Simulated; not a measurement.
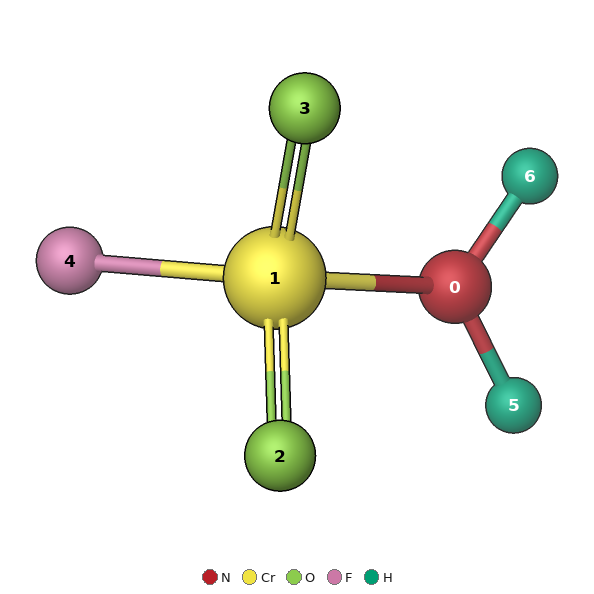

The picture shows the input geometry. Atoms are numbered from 0, in the order of the input.

Input file:

```yaml
crystal:
  periodic: [false, false, false]
  atoms:
    - {symbol: N, position_ang: [-0.833409, 0.663528, 0.164180]}
    - {symbol: Cr, position_ang: [0.548517, -0.412712, -0.121474]}
    - {symbol: O, position_ang: [1.254352, -0.639761, 1.233376]}
    - {symbol: O, position_ang: [0.002664, -1.729561, -0.715882]}
    - {symbol: F, position_ang: [1.637608, 0.324336, -1.232879]}
    - {symbol: H, position_ang: [-0.892021, 1.256561, 0.979258]}
    - {symbol: H, position_ang: [-1.717722, 0.537619, -0.306579]}
basis:
  gaussian: {orbitals: "6-31G*"}
hamiltonian: {xc: {name: BLYP}}
md: {timestep: 0.5 fs, n_steps: 50, ensemble: nvt_langevin, temperature: 500, initial_velocities: maxwell_boltzmann, friction: 0.01, seed: 725}
```

Command:

```sh
dft run in.yaml --threads 2 --pin off --events-out ev --progress --plain --max-ram 22528MiB --backend cpu
```

Output (its end):

```
mean field -36756.27565960 eV, -1350.7682161918 hartree, gradient 1.5e-5 eV, S^2 0.000000; 0 other end points of the search recorded, 0 dependent functions left out
the calculation of the forces begins
reference -36756.27604927 eV, -1350.7682305118 hartree; 29, 29 occupied and 71, 71 virtual orbitals, 1039 factors
md step    49: t =    24.50 fs  T =   339.4 K  F+E_penalty+E_count = -36756.27565960 eV  E_kin = 0.307060 eV  (37 SCF iters)
these checks for a lower state are left out or cut short: starts, cluster_reference, orbital_swaps, neighbouring_geometries, increment
1039 factors; their error is unknown
mean field -36756.26036644 eV, -1350.7676541784 hartree, gradient 9.5e-6 eV, S^2 0.000000; 0 other end points of the search recorded, 0 dependent functions left out
the calculation of the forces begins
reference -36756.26075606 eV, -1350.7676684968 hartree; 29, 29 occupied and 71, 71 virtual orbitals, 1039 factors
1039 factors; their error is unknown
mean field -36756.26036644 eV, -1350.7676541784 hartree, gradient 1.2e-5 eV, S^2 0.000000; 1 other end points of the search recorded, 0 dependent functions left out
the calculation of the forces begins
reference -36756.26075606 eV, -1350.7676684968 hartree; 29, 29 occupied and 71, 71 virtual orbitals, 1039 factors
md step    50: t =    25.00 fs  T =   307.9 K  F+E_penalty+E_count = -36756.26036644 eV  E_kin = 0.278561 eV  (23 SCF iters)
Total energy: -36756.26075606 eV, -1350.7676684968 hartree
Atom 0 at    -1.002737     0.752569     0.171921 Å, force     0.761195    -0.042518     0.111490 eV/Å
Atom 1 at     0.502802    -0.399479    -0.120093 Å, force    -0.936568    -0.952373    -1.609550 eV/Å
Atom 2 at     1.234608    -0.658079     1.239324 Å, force     0.419948     0.411671     0.765427 eV/Å
Atom 3 at     0.105715    -1.856042    -0.698654 Å, force    -0.166507     1.775114     0.510059 eV/Å
Atom 4 at     1.689326     0.268729    -1.262771 Å, force    -0.820044    -0.109155     0.734036 eV/Å
Atom 5 at    -0.866899     1.602861     0.789047 Å, force    -0.235429    -1.140781    -0.550464 eV/Å
Atom 6 at    -2.018598     0.578185    -0.013864 Å, force     0.977405     0.058042     0.039003 eV/Å
Dipole moment:    -0.599014     0.486156     0.192694 e Å
```

Self-consistency was reached.

Time and hardware: the calculation behind this (7 atoms in its input) needed 82 s (wall time) on 2 threads of AMD EPYC 7R13. The host was shared, and the program was a development build.
